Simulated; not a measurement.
**ZnPtC$_{6}$N$_{6}$: single-point calculation**

The run: single-point calculation of ZnPtC$_{6}$N$_{6}$ (14 atoms in the cell). Method and program: DFT with PBE, PAW plane waves, no spin polarisation.

The structure is a deliberately distorted cell. Figures and captions count atoms from 1; the log counts them from 0 in places.

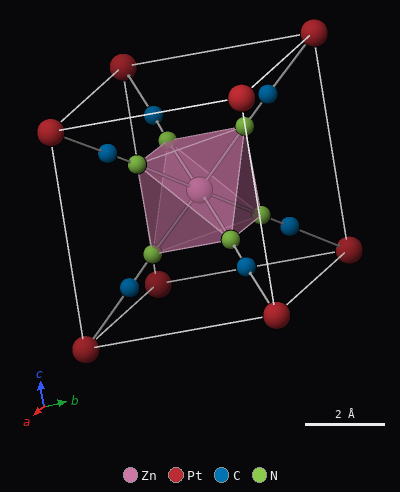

The structure (polyhedral view of the reduced cell, seen slightly off an axis; polyhedra are completed across the faces of the cell).

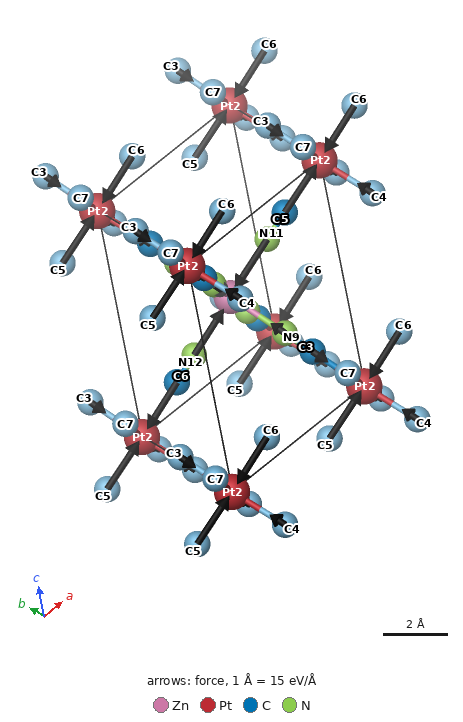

Forces on the atoms as black arrows (ball-and-stick view of the reduced cell, seen slightly off an axis; neighbours outside the cell are drawn fainter; atoms are numbered from 1 in the order of the input); the smallest are left out. The largest act on N11 (28.30 eV/Å); C5 (27.62 eV/Å); C6 (26.59 eV/Å); N12 (26.20 eV/Å), among others. The geometry is not a stationary point of this energy.

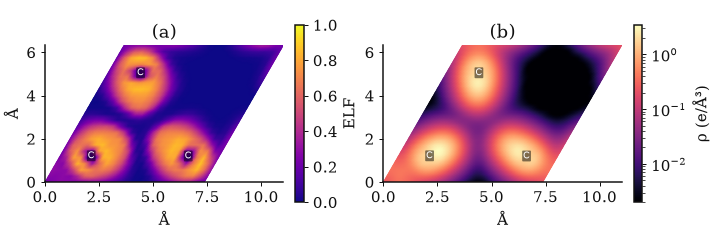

(a) electron localisation function; (b) valence pseudo-density on the plane of lattice vectors 2 and 3 of the input at fractional height 0.807 along vector 1, interpolated from points about 0.3 Å apart. The plane passes within 0.2 Å of C sites. The density dies away to nearly zero in parts of this plane. The fields are smooth PAW fields, not the true ones close to the nuclei.

These pictures come from the run below.

## Input
```yaml
crystal:
  lattice:
    - [-0.08405332, 5.34132305, 5.36623091]
    - [5.16405122, 0.02661055, 5.25556704]
    - [5.13737664, 5.20398459, 0.05328513]
  atoms:
    - { symbol: Zn, position: [0.50355524, 0.50482198, 0.49250377] }
    - { symbol: Pt, position: [0.99671719, 0.00512731, 0.99985534] }
    - { symbol: C, position: [0.19385066, 0.19769097, 0.80269746] }
    - { symbol: C, position: [0.80667493, 0.80434377, 0.19034479] }
    - { symbol: C, position: [0.81174506, 0.19452246, 0.19170672] }
    - { symbol: C, position: [0.19679225, 0.80441783, 0.80524033] }
    - { symbol: C, position: [0.19291783, 0.8089465, 0.19221232] }
    - { symbol: C, position: [0.80310265, 0.20316965, 0.79863219] }
    - { symbol: "N", position: [0.3005805, 0.29818376, 0.70089764] }
    - { symbol: "N", position: [0.70406361, 0.6995344, 0.30334167] }
    - { symbol: "N", position: [0.71551388, 0.29334597, 0.2870648] }
    - { symbol: "N", position: [0.2928481, 0.71065175, 0.70343875] }
    - { symbol: "N", position: [0.30080932, 0.70556454, 0.29866984] }
    - { symbol: "N", position: [0.70241221, 0.29855046, 0.69989669] }
kpoints:
  mp_grid: { grid: [3, 3, 3], shift: [0.0, 0.5, 0.5] }
magnetization:
  spin_polarized: false
scf:
  occupations: { method: methfessel_paxton, width: 0.1078 }
  lower_state_search: "off"
  max_iter: 200
hamiltonian:
  pseudopotentials: { kind: paw }
  xc: pbe
basis:
  ecutwfc: 420
  fft_grid_basis: typed
output:
  forces: true
  stress: true
  eigenvalues: true
  populations: true
  elf: true
  write_potential: true
  volumetric_format: npy
  dos:
    e_range: [-12, 8]
    de: 0.05
    projected: { site_lists: { C: [C], "N": ["N"], Pt: [Pt], Zn: [Zn] } }
checkpoint:
  read: saved_state
```

Launch command:
```bash
dft run input.yaml --threads 2 --pin off --max-ram 2560MiB --backend cpu --events-out ev --progress --plain --runs-dir out
```

## Log
```
Warning: checkpoint.read: basis.xc_grid differs: saved 1, current 2 (points along each axis for each point of the dense box; where the key is left out runs that use forces, runs that use the stress, dielectric runs by a finite field, finite-displacement phonons, runs of phonons.displacement_patterns under a GGA or a meta-GGA, phonons by method: dfpt, dielectric runs by the response, runs on support functions, runs on PAW files under a meta-GGA or a hybrid on one, runs at kind: all_electron or under a hybrid on a GGA, runs under a text's formulas of a gradient, and runs on PAW files that evaluate rPW86 or Becke's exchange or LYP's correlation can take a finer level, which can go by the root key accuracy; a number is taken as typed: the saved number, typed, holds this deck to the state's level, where the deck is accepted there); the SCF iterates at this deck's level from the saved density; a trajectory continued from that state goes on on another energy surface; basis.xc_grid: 1, typed and accepted, keeps it on the saved one
Engine: dft, aarch64-unknown-linux-gnu
Pseudopotentials: kind: paw
Pseudopotential: Zn, paw, valence charge 12, recommended cutoff 420 eV (normal), Zn.paw
Pseudopotential: Pt, paw, valence charge 18, recommended cutoff 420 eV (normal), Pt.paw
Pseudopotential: C, paw, valence charge 4, recommended cutoff 420 eV (normal), C.paw
Pseudopotential: N, paw, valence charge 5, recommended cutoff 420 eV (normal), N.paw
Functional definition: PBE
  parameter kappa = 0.804
  parameter beta = 0.06672455060314922
  exchange = pbe_x(kappa = kappa, mu = beta*pi^2/3)
  correlation = pbe_c(beta = beta)
Crystal: 14 atoms, lattice volume = 288.520 Å³
Basis set: ecut = 420 eV, 5683 PW (Γ), exchange–correlation on 108×100×100 points (8 copies of the dense FFT grid, shifted against one another)
Bands: 56, of which v1, the nominal top of the filled ones, is band 42 counted from 1 (41 counted from 0)
Symmetry: 1 space group operations
Space group: P1 (ITA 1), of the structure as read, at distance tolerance 6.6e-5 Å
k-points: 14 of 27 (time reversal used)
Non-local potential: Zn, projectors of the file, l = 0: 2, l = 1: 2, l = 2: 3, l = 3: 1
Non-local potential: Pt, projectors of the file, l = 0: 3, l = 1: 2, l = 2: 2, l = 3: 1
Non-local potential: C, projectors of the file, l = 0: 2, l = 1: 2, l = 2: 1
Non-local potential: N, projectors of the file, l = 0: 2, l = 1: 2, l = 2: 1
PAW form: soft (Blöchl's): semilocal exchange-correlation on the pseudo side does not see the compensation charge
PAW one-centre angular grid: Zn, 590 points (default); XC on 64 Gauss nodes
PAW one-centre angular grid: Pt, 590 points (default); XC on 64 Gauss nodes
PAW one-centre angular grid: C, 110 points (default); XC on 64 Gauss nodes
PAW one-centre angular grid: N, 110 points (default); XC on 64 Gauss nodes
Initial density: read from a saved state, or passed on in memory by an earlier SCF of this step, an earlier step, the calling program or the single point that the run made first
Initial wavefunctions: pseudopotential atomic-orbital guess
Functional: x = pbe(κ = 0.804, μ = 0.2195149727645171), c = pbe(β = 0.06672455060314922)
iter 1 solved again at ethr=3.62e-7 eV; its pass at ethr=3.10e-3 eV (dr2=3.04e-4 eV) is discarded
SCF iter   1: F=—  HF=-19642.294121 eV  |F-HF|=—  |Δ(HF+E_count)|=         —  Δρ=9.44e-4  dr2=2.22e-4  ethr=3.62e-7  ⟨swp⟩=3.0  Hψ=5125  notcnv=0
preconditioner: auto → Resta (q_TF=auto, 2.221 Å⁻¹)  ε∞=3.3  [insulator: Δε(μ)=4.870 eV  Ē_g=12.446 eV  σ=0.108 eV  W_gap=1.00  n_scr=58 (ndim 8)  ℏωp=19.1 eV  f_vac=0.387  D(μ)=-0.00/eV (n_scr^D=0)  ε∞_Penn≈3.3  vacuum switching on, ρ_ref=1.1e-2 e/Å³]
SCF iter   2: F=—  HF=-19642.303579 eV  |F-HF|=—  |Δ(HF+E_count)|=   9.46e-3  S|Δr|=    0.00e0  Δρ=4.83e-4  dr2=6.28e-5  ethr=2.64e-7  ⟨swp⟩=2.0  Hψ=1410  notcnv=0
SCF iter   3: F=—  HF=-19642.307747 eV  |F-HF|=—  |Δ(HF+E_count)|=   4.17e-3  S|Δr|=    0.00e0  Δρ=8.86e-5  dr2=2.75e-5  ethr=7.48e-8  ⟨swp⟩=2.0  Hψ=1498  notcnv=0
SCF iter   4: F=—  HF=-19642.307748 eV  |F-HF|=—  |Δ(HF+E_count)|=   1.27e-6  S|Δr|=    0.00e0  Δρ=1.86e-5  dr2=7.23e-7  ethr=3.27e-8  ⟨swp⟩=2.0  Hψ=1246  notcnv=0
SCF iter   5: F=—  HF=-19642.307750 eV  |F-HF|=—  |Δ(HF+E_count)|=   2.23e-6  S|Δr|=    0.00e0  Δρ=9.33e-6  dr2=2.43e-7  ethr=8.61e-10  ⟨swp⟩=2.0  Hψ=1282  notcnv=0
SCF iter   6: F=-19642.307750 eV  HF=-19642.307750 eV  |F-HF|=7.62e-9  |Δ(HF+E_count)|=   2.01e-7  S|Δr|=    0.00e0  Δρ=2.37e-6  dr2=1.49e-8  ethr=1.19e-10  ⟨swp⟩=11.3  Hψ=5636  notcnv=0
SCF 1 converged in 6 iterations: F = -19642.307750 eV  dr2 = 1.49e-8
  greatest PAW one-centre occupation: 1.000 electrons in one spin orbital (limit 2), on the Pt atom at site 1 (counted from 0), in its partial waves of l = 0
WARN: The output density's exchange-correlation potential varies sharply where the density is thin. Do not read a vacuum level from v_tot or v_xc, or from such a field of the output density. On a cell that repeats whose density bears no net charge and no dipole along the vacuum's axis use v_es (v_loc + v_h of the components); under efield.dipole_correction with no amplitude use v_es + v_field, which holds any external_charges[].barrier, or the levels of the report's work_function block, which leave it out; under a non-zero efield.amplitude the vacuum is tilted and has no level; on a cell that repeats and bears such a dipole with no correction it is tilted too, and efield.dipole_correction with no amplitude gives each side of its ramp a level where efield: is served; in a cell that repeats whose density bears a net charge (total_charge, or a fill off its count) it is curved and has none; of a slab under crystal.periodic whose density bears no net charge use v_es, which has a level on each side, short of where the two are joined; of another it falls or rises all the way out and has none; of a slab beside external_charges read slab_vacuum_level instead, which it has where they leave it neutral. The grid or the basis barely resolves most such structure, and the values can differ between equally converged runs; as a rule a tighter scf.convergence.dr2_threshold does not remove it. Where the density itself ripples (under the LDA too) a higher basis.ecutwfc lessens it. The files hold the spikes' plane waves up to the density's cutoff. Files: v_tot_of_output_density and the like, and their columns of v_z.tsv (output.write_potential); v_xc_of_output_density and the like, and their columns of v_comp_z.tsv (output.write_potential_components). Measured: with its Gaussian average of σ = 0.25 Å subtracted twice, the exchange-correlation potential is over 0.1 eV at 1782 of the grid points where the equally averaged density (valence and model cores) is under 1e-3 e/Å³, and 1.24 eV at the most among them, at an averaged density of 1.2e-4 e/Å³. The input density's (outcome.potential() and, of a run that writes arrays, v_tot and v_xc) is over 0.1 eV, so measured, at 1863 points of its own thin density, 1.00 eV at the most. See output.write_potential in the manual, Limitations
SCF converged after 6 iterations
Stability not checked: this state was not tested for a lower state beside it, because cold or Methfessel-Paxton smearing, or corrected tetrahedra, fill the levels in a way that the test cannot read (fill_not_monotonic; see scf.lower_state_search)
Free energy (F): -19642.307750 eV
Harris-Foulkes:  -19642.307750 eV  (|F-HF|=7.62e-9)
Internal energy: -19642.307750 eV  (E = F + TS)
E sigma→0 (E₀):  -19642.307750 eV
Fermi energy:    0.950330 eV
Step filling:    the computed levels leave a gap of 4.8674 eV = 45.2 smearing widths at the electron count; against every level under it full and every level over it empty, smearing changes F+E_penalty+E_count by +3.89e-221 meV and its σ→0 estimate by -9.90e-219 meV
--- Per-component energies (eV) ---
  E_band       = -1021.980066
  E_kinetic    = 2089.137186
  E_local      = -11269.027783  (includes V_loc(G=0)·N_el)
  E_nonlocal   = 1288.171308
  E_hartree    = 4439.537771
  E_xc         = -1033.331410
  E_vxc        = -1148.983716  (∫ρ·V_xc dr)
  E_paw        = -12655.643082  (= ΣΔE_a)
  E_vpaw       = -860.344638  (= ΣTr[D̂ρ^β])
  E_aug_tail   = 0.000444  (compensation charges beyond the density's cutoff)
  E_ewald      = -2501.152184
  E_smearing   = 0.000000  (= −TS)
  E_closure    = 0.000000  (closes the sum)
  Σ components = -19642.307750   (vs F -19642.307750, Δ=0.00e0)
--- Forces (eV/Å), atoms counted from 1 ---
  atom   1  Zn     0.00884195     0.21484959    -0.18586635
  atom   2  Pt    -1.47049036    -0.02432698     0.10132979
  atom   3  C      0.26923404    -0.36234994    -9.56676897
  atom   4  C     -0.01284003    -0.07398934     9.49516871
  atom   5  C    -27.62139907     0.24945422    -0.26417944
  atom   6  C     26.58318540     0.09618585    -0.42809036
  atom   7  C      0.20192793    -4.49321207    -0.21612111
  atom   8  C      0.07599159    18.67483078     0.66035327
  atom   9  N     -0.18166769     0.33107935     8.71556065
  atom  10  N      0.22911082     0.07457736    -8.33155488
  atom  11  N     28.29947580    -0.45243338     0.17069389
  atom  12  N    -26.19726328    -0.26849162     0.42921435
  atom  13  N     -0.15654696     3.60012762     0.16595759
  atom  14  N     -0.02755102   -17.56633553    -0.74576504
  max |Σ_I F_I| component: 6.79e-5 eV/Å
--- Stress (GPa, compression-positive) ---
       31.080944       0.425200      -0.385009
        0.425199      11.616020       0.256037
       -0.385008       0.256036       9.323671
  P = ⅓ Tr σ = 17.3402 GPa (173.402 kbar)
--- Band table (eV; the first three rows and the last of 14) ---
  k-point 0: bands = ["-100.1247", "-54.2740", "-54.2597", "-54.2338", "-18.2429", "-18.1188", "-17.8926", "-17.5417", "-17.4636", "-17.2638", "-8.9548", "-8.0546", "-7.9500", "-6.7163", "-6.1315", "-5.9912", "-5.7915", "-5.7084", "-5.4990", "-5.4533", "-5.3324", "-5.1208", "-4.4606", "-4.4532", "-4.3067", "-4.0899", "-3.9599", "-3.9083", "-3.5443", "-3.5042", "-3.3521", "-3.3325", "-3.1867", "-3.1256", "-3.0686", "-2.9706", "-2.7659", "-2.5313", "-2.5108", "-2.4993", "-1.7690", "-1.6175", "3.5095", "3.9121", "5.2653", "5.2911", "5.5720", "5.5980", "5.7950", "5.8507", "5.9394", "6.4706", "6.9919", "7.0469", "7.3866", "7.8492"]
  k-point 1: bands = ["-100.1247", "-54.2740", "-54.2597", "-54.2338", "-18.2377", "-18.1168", "-17.8940", "-17.5462", "-17.4606", "-17.2715", "-8.8378", "-8.0794", "-7.9564", "-7.1178", "-6.2268", "-5.9180", "-5.4566", "-5.4327", "-5.2809", "-5.2062", "-5.1295", "-4.9057", "-4.7536", "-4.6907", "-4.4803", "-4.4411", "-4.4129", "-4.2677", "-3.5025", "-3.4593", "-3.3797", "-3.2740", "-3.2221", "-3.1585", "-3.0655", "-2.8512", "-2.7975", "-2.4304", "-2.4119", "-2.4003", "-1.5301", "-1.4881", "3.4518", "3.8753", "5.2333", "5.3998", "5.7668", "5.8545", "6.0884", "6.1172", "6.3999", "6.5277", "6.9270", "6.9661", "7.0321", "7.4940"]
  k-point 2: bands = ["-100.1247", "-54.2740", "-54.2597", "-54.2338", "-18.2437", "-18.1170", "-17.8903", "-17.5441", "-17.4593", "-17.2705", "-8.9041", "-8.0318", "-7.9567", "-7.0549", "-6.2521", "-5.6691", "-5.6308", "-5.4957", "-5.4544", "-5.3516", "-5.3383", "-5.1803", "-4.4861", "-4.4137", "-4.3746", "-4.3360", "-4.1432", "-3.8922", "-3.6836", "-3.6399", "-3.3652", "-3.2784", "-3.2405", "-3.0934", "-3.0779", "-2.8573", "-2.8373", "-2.5223", "-2.4876", "-2.4006", "-1.6658", "-1.5045", "3.4343", "3.9553", "5.2345", "5.3804", "5.7048", "5.7451", "5.8008", "5.9588", "5.9915", "6.5013", "6.8649", "6.9419", "7.3639", "7.5272"]
  k-point 13: bands = ["-100.1247", "-54.2740", "-54.2597", "-54.2338", "-18.2398", "-18.1149", "-17.8958", "-17.5400", "-17.4686", "-17.2668", "-8.8453", "-8.0811", "-7.9544", "-7.1416", "-6.1933", "-5.9282", "-5.4755", "-5.4066", "-5.2853", "-5.1930", "-5.1273", "-4.9073", "-4.7066", "-4.6983", "-4.5131", "-4.4512", "-4.3843", "-4.3247", "-3.4938", "-3.4739", "-3.3674", "-3.2750", "-3.1912", "-3.1408", "-3.0628", "-2.8030", "-2.7881", "-2.4505", "-2.4347", "-2.4246", "-1.5381", "-1.4868", "3.4470", "3.8825", "5.1802", "5.3451", "5.7139", "5.8212", "6.0791", "6.1947", "6.4166", "6.4967", "6.8496", "6.9373", "7.0606", "7.5330"]
--- Löwdin populations: 14 sites ---
  site symbol       q [e]
     0     Zn     10.5095
     1     Pt     16.8509
     2      C      4.0262
     3      C      4.0228
     4      C      4.0084
     5      C      4.0239
     6      C      4.0248
     7      C      4.0167
     8      N      5.2563
     9      N      5.2666
    10      N      5.2367
    11      N      5.2360
    12      N      5.2756
    13      N      5.2457
  spilling = 0.011903 (of n_electrons = 84.000000)
```

## Summary

| quantity | value |
| --- | --- |
| outcome | converged |
| space group (tolerance 0.01 Å) | P1 (1) |
| electrons treated | 84 |
| free energy | −19642.3077 eV |
| Fermi energy | 0.950 eV |
| gap on the k-point mesh | 4.87 eV |
| pressure | 17.34 GPa |
| largest force (length of the vector) | 28.304 eV/Å |
| hardware | 2 threads of an Arm (aarch64) CPU, shared host |
| wall time | 30 s (CPU time 61 s) |
| peak memory | 0.66 GiB |

## Notes

The program warns: the exchange-correlation potential is rough where the density is thin. Spin–orbit coupling is left out, which matters for Pt.
